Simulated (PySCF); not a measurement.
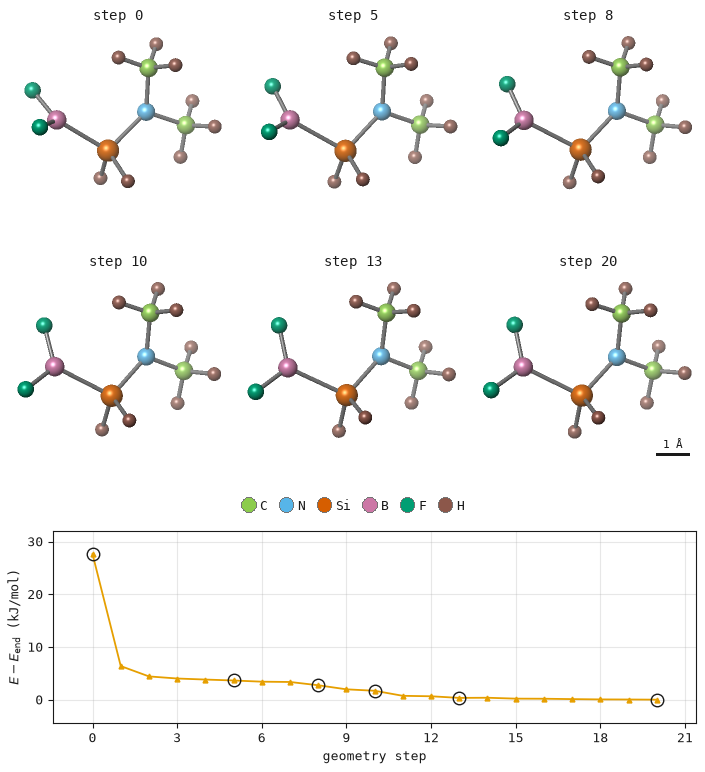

Frames of a relaxation of C2H8BF2NSi, marked on the history of the run. The picture is a ball-and-stick view, seen at a tilt.

The start comes from GFN2-xTB. Its atoms were then displaced at random by about 0.01 Å.

Theory: PBE0-D3(BJ)/def2-SVP geometry optimisation, gas phase in PySCF. 

Describe the path.

The energy falls by 27.6 kJ/mol in 20 geometry steps. An F atom moves most after the best rigid fit: 1.06 Å. By element the largest moves are F 1.06 Å, H 0.50 Å, Si 0.18 Å, C 0.14 Å, B 0.14 Å, N 0.04 Å. Near-neighbour distances that change, for instance: B–Si 1.942 → 2.032 Å, H–Si 1.470 → 1.497 Å, H–Si 1.483 → 1.508 Å, C–H 1.125 → 1.109 Å. Bond angles that change, for instance: B–Si–H 113.0° → 106.9°, B–Si–H 115.8° → 109.8°, N–Si–H 102.4° → 108.0°. Among other motions, groups turn about B–Si by about 55°. Cost: 4.8 min on 1 thread of Arm Neoverse N1, with other jobs on the host. From step 0 to 5: an F atom moves most (0.25 Å), energy −24.0 kJ/mol. From step 5 to 8: an F atom moves most (0.24 Å), energy −0.90 kJ/mol. From step 8 to 10: an F atom moves most (0.38 Å), energy −1.04 kJ/mol. From step 10 to 13: an F atom moves most (0.26 Å), energy −1.35 kJ/mol. From step 13 to 20: an H atom moves most (0.13 Å), energy −0.34 kJ/mol.

| step | E − E(0), kJ/mol |
| --- | --- |
| 0 | 0.00 |
| 1 | -21.25 |
| 2 | -23.21 |
| 3 | -23.61 |
| 4 | -23.81 |
| 5 | -23.98 |
| 6 | -24.21 |
| 7 | -24.27 |
| 8 | -24.89 |
| 9 | -25.66 |
| 10 | -25.93 |
| 11 | -26.89 |
| 12 | -26.98 |
| 13 | -27.29 |
| 14 | -27.26 |
| 15 | -27.43 |
| 16 | -27.44 |
| 17 | -27.52 |
| 18 | -27.57 |
| 19 | -27.59 |
| 20 | -27.62 |
